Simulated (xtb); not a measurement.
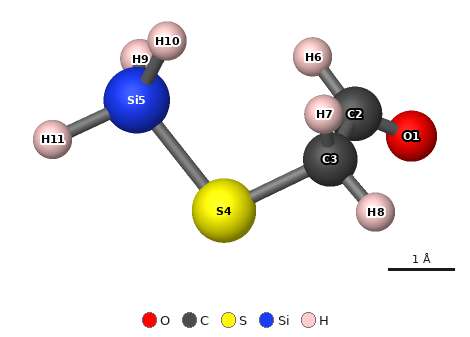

Figure 1. The structure (ball-and-stick view, seen at a tilt; atoms are numbered from 1 in the order of the input).

Energy and gradient calculation of C2H6OSSi

System: C2H6OSSi.
Method: GFN2-xTB (xtb 6.7.1).

The geometry comes from this level: GFN2-xTB.

**Input file (struc.tmol)**
```
$coord
     -2.285831617609      3.269793113440     -3.534298079104  o
     -0.867573263816      2.231823244967     -2.113828745745  c
      0.299332618141     -0.308271022710     -2.516964019912  c
     -1.235370659452     -2.450294482235     -0.269078102885  s
      0.323917955022     -1.265473996617      3.300784621884  si
     -0.356988162203      3.072071069020     -0.259591677740  h
      2.323871804497     -0.301732570319     -2.145462761071  h
     -0.109358450832     -1.041768217984     -4.394898253520  h
     -1.018562381173      0.953215651784      4.231909375271  h
      2.976337543547     -0.690978357469      2.812951822812  h
     -0.049756488861     -3.468365534616      4.888438025488  h
$end
```

Launch command:
```bash
xtb struc.tmol --grad --gfn 2 --parallel 1 > out.txt 2> xtb.err
```

**The program's output**
```
* xtb version 6.7.1
   ID    Z sym.   atoms
    1    8 o      1
    2    6 c      2, 3
    3   16 s      4
    4   14 si     5
    5    1 h      6-11

           -------------------------------------------------
          |                Calculation Setup                |
           -------------------------------------------------

          program call               : xtb struc.tmol --grad --gfn 2 --parallel 1
          coordinate file            : struc.tmol
          omp threads                :                     1

           -------------------------------------------------
          |                 G F N 2 - x T B                 |
           -------------------------------------------------

      * Hamiltonian:
        H0-scaling (s, p, d)           1.850000    2.230000    2.230000
        zeta-weighting                 0.500000
      * Dispersion:
        s8                             2.700000
        a1                             0.520000
        a2                             5.000000
        s9                             5.000000
      * Repulsion:
        kExp                           1.500000    1.000000
        rExp                           1.000000
      * Coulomb:
        alpha                          2.000000
        third order                    shell-resolved
        anisotropic                    true
        a3                             3.000000
        a5                             4.000000
        cn-shift                       1.200000
        cn-exp                         4.000000
        max-rad                        5.000000

          ...................................................
          :                      SETUP                      :
          :.................................................:
          :  # basis functions                  38          :
          :  # atomic orbitals                  36          :
          :  # shells                           18          :
          :  # electrons                        30          :
          :  max. iterations                   250          :
          :  Hamiltonian                  GFN2-xTB          :
          :  restarted?                      false          :
          :  GBSA solvation                  false          :
          :  PC potential                    false          :
          :  electronic temp.          300.0000000     K    :
          :  accuracy                    1.0000000          :
          :  -> integral cutoff          0.2500000E+02      :
          :  -> integral neglect         0.1000000E-07      :
          :  -> SCF convergence          0.1000000E-05 Eh   :
          :  -> wf. convergence          0.1000000E-03 e    :
          :  Broyden damping             0.4000000          :
          :  net charge                          0          :
          :  unpaired electrons                  0          :
          ...................................................

 iter      E             dE          RMSdq      gap      omega  full diag
   1    -16.4019432 -0.164019E+02  0.827E+00    3.98       0.0  T
   2    -16.5150798 -0.113137E+00  0.310E+00    3.02       1.0  T
   3    -16.5201803 -0.510050E-02  0.265E+00    3.01       1.0  T
   4    -16.5264411 -0.626081E-02  0.987E-01    2.65       1.0  T
   5    -16.5262627  0.178337E-03  0.611E-01    2.76       1.0  T
   6    -16.5266395 -0.376727E-03  0.144E-01    2.74       1.0  T
   7    -16.5266448 -0.537605E-05  0.476E-02    2.73       1.0  T
   8    -16.5266536 -0.879263E-05  0.261E-02    2.74       1.2  T
   9    -16.5266538 -0.206996E-06  0.106E-02    2.74       2.8  T
  10    -16.5266541 -0.222630E-06  0.841E-03    2.74       3.6  T
  11    -16.5266541 -0.275491E-07  0.191E-03    2.74      15.8  T
  12    -16.5266541 -0.645743E-08  0.121E-03    2.74      24.9  T
  13    -16.5266541 -0.338635E-08  0.219E-04    2.74     137.6  T
  14    -16.5266541 -0.427640E-10  0.638E-05    2.74     472.7  T

   *** convergence criteria satisfied after 14 iterations ***

         #    Occupation            Energy/Eh            Energy/eV
      -------------------------------------------------------------
         1        2.0000           -0.7636416             -20.7797
       ...           ...                  ...                  ...
         9        2.0000           -0.5073646             -13.8061
        10        2.0000           -0.4871414             -13.2558
        11        2.0000           -0.4635238             -12.6131
        12        2.0000           -0.4599458             -12.5158
        13        2.0000           -0.4287724             -11.6675
        14        2.0000           -0.4205894             -11.4448
        15        2.0000           -0.3831852             -10.4270 (HOMO)
        16                         -0.2824898              -7.6869 (LUMO)
        17                         -0.2235814              -6.0840
        18                         -0.2184036              -5.9431
        19                         -0.2063664              -5.6155
        20                         -0.1878611              -5.1120
       ...                                ...                  ...
        36                          0.6972334              18.9727
      -------------------------------------------------------------
                  HL-Gap            0.1006954 Eh            2.7401 eV
             Fermi-level           -0.3328375 Eh           -9.0570 eV

 SCC (total)                   0 d,  0 h,  0 min,  0.005 sec
 SCC setup                      ...        0 min,  0.000 sec (  1.109%)
 Dispersion                     ...        0 min,  0.000 sec (  0.695%)
 classical contributions        ...        0 min,  0.000 sec (  0.203%)
 integral evaluation            ...        0 min,  0.001 sec ( 14.892%)
 iterations                     ...        0 min,  0.003 sec ( 53.201%)
 molecular gradient             ...        0 min,  0.002 sec ( 28.858%)
 printout                       ...        0 min,  0.000 sec (  0.879%)

         :::::::::::::::::::::::::::::::::::::::::::::::::::::
         ::                     SUMMARY                     ::
         :::::::::::::::::::::::::::::::::::::::::::::::::::::
         :: total energy             -16.377064056737 Eh    ::
         :: gradient norm              0.000312000353 Eh/a0 ::
         :: HOMO-LUMO gap              2.740062182948 eV    ::
         ::.................................................::
         :: SCC energy               -16.526647102649 Eh    ::
         :: -> isotropic ES            0.038076084114 Eh    ::
         :: -> anisotropic ES          0.002134217221 Eh    ::
         :: -> anisotropic XC          0.005365916983 Eh    ::
         :: -> dispersion             -0.007717548348 Eh    ::
         :: repulsion energy           0.149583045912 Eh    ::
         :: add. restraining           0.000000000000 Eh    ::
         :: total charge               0.000000000000 e     ::
         :::::::::::::::::::::::::::::::::::::::::::::::::::::

           -------------------------------------------------
          |                Property Printout                |
           -------------------------------------------------

    * Orbital Energies and Occupations

         #    Occupation            Energy/Eh            Energy/eV
      -------------------------------------------------------------
         1        2.0000           -0.7636416             -20.7797
       ...           ...                  ...                  ...
         3        2.0000           -0.6975683             -18.9818
         4        2.0000           -0.6547646             -17.8171
         5        2.0000           -0.6101711             -16.6036
         6        2.0000           -0.5730782             -15.5943
         7        2.0000           -0.5570767             -15.1588
         8        2.0000           -0.5400776             -14.6963
         9        2.0000           -0.5073646             -13.8061
        10        2.0000           -0.4871414             -13.2558
        11        2.0000           -0.4635238             -12.6131
        12        2.0000           -0.4599458             -12.5158
        13        2.0000           -0.4287724             -11.6675
        14        2.0000           -0.4205894             -11.4448
        15        2.0000           -0.3831852             -10.4270 (HOMO)
        16                         -0.2824898              -7.6869 (LUMO)
        17                         -0.2235814              -6.0840
        18                         -0.2184036              -5.9431
        19                         -0.2063664              -5.6155
        20                         -0.1878611              -5.1120
        21                         -0.1037658              -2.8236
        22                         -0.0837631              -2.2793
        23                         -0.0602616              -1.6398
        24                         -0.0045698              -0.1244
        25                          0.0182286               0.4960
        26                          0.0297101               0.8085
       ...                                ...                  ...
        36                          0.6972334              18.9727
      -------------------------------------------------------------
                  HL-Gap            0.1006954 Eh            2.7401 eV
             Fermi-level           -0.3328375 Eh           -9.0570 eV

     #   Z          covCN         q      C6AA      α(0)
     1   8 o        0.856    -0.304    19.852     5.974
     2   6 c        2.834     0.216    23.440     7.934
     3   6 c        3.795    -0.028    21.080     6.538
     4  16 s        1.922    -0.315   154.755    20.938
     5  14 si       3.635     0.480    98.150    19.003
     6   1 h        0.922     0.016     2.789     2.612
     7   1 h        0.925     0.058     2.227     2.334
     8   1 h        0.925     0.084     1.937     2.177
     9   1 h        0.920    -0.067     4.522     3.326
    10   1 h        0.919    -0.077     4.814     3.432
    11   1 h        0.922    -0.064     4.452     3.300

 Mol. C6AA /au·bohr⁶  :       2201.241478
 Mol. C8AA /au·bohr⁸  :      77234.703211
 Mol. α(0) /au        :         77.565053

Wiberg/Mayer (AO) data.
largest (>0.10) Wiberg bond orders for each atom

 ---------------------------------------------------------------------------
     #   Z sym  total        # sym  WBO       # sym  WBO       # sym  WBO
 ---------------------------------------------------------------------------
     1   8 o    2.118 --     2 c    1.925
     2   6 c    3.924 --     1 o    1.925     3 c    1.012     6 h    0.925
     3   6 c    3.979 --     2 c    1.012     8 h    0.969     7 h    0.964
                             4 s    0.959
     4  16 s    2.126 --     3 c    0.959     5 si   0.940
     5  14 si   3.661 --     4 s    0.940    11 h    0.899     9 h    0.893
                            10 h    0.892
     6   1 h    1.000 --     2 c    0.925
     7   1 h    0.997 --     3 c    0.964
     8   1 h    0.993 --     3 c    0.969
     9   1 h    0.996 --     5 si   0.893
    10   1 h    0.994 --     5 si   0.892
    11   1 h    0.996 --     5 si   0.899
 ---------------------------------------------------------------------------

Topologies differ in total number of bonds
Writing topology from bond orders to xtbtopo.mol

molecular dipole:
                 x           y           z       tot (Debye)
 q only:        1.005      -0.180       1.049
   full:        1.244      -0.048       1.079       4.187
molecular quadrupole (traceless):
                xx          xy          yy          xz          yz          zz
 q only:       -0.718       1.300      -3.149      -3.322       2.447       3.867
  q+dip:        0.436       0.777      -3.296      -5.136       3.767       2.860
   full:        0.029       1.898      -4.124      -5.137       3.146       4.095

           -------------------------------------------------
          | TOTAL ENERGY              -16.377064056737 Eh   |
          | GRADIENT NORM               0.000312000353 Eh/α |
          | HOMO-LUMO GAP               2.740062182948 eV   |
           -------------------------------------------------

------------------------------------------------------------------------
------------------------------------------------------------------------
 total:
 *  cpu-time:     0 d,  0 h,  0 min,  0.011 sec
 * ratio c/w:     1.000 speedup
 SCF:
 *  cpu-time:     0 d,  0 h,  0 min,  0.005 sec
 * ratio c/w:     1.000 speedup
```

**Summary**

| quantity | value |
| --- | --- |
| outcome | converged |
| electrons treated | 30 |
| total energy | −16.377064 hartree |
| dispersion energy | −0.007718 hartree |
| basis functions | 38 |
| largest force | 0.006 eV/Å |
| HOMO | −10.43 eV |
| LUMO | −7.69 eV |
| dipole moment | 4.19 D |
| hardware | 1 thread of Intel Xeon (Granite Rapids), 128 GiB of memory available, shared host |
| peak memory | 0.07 GiB |
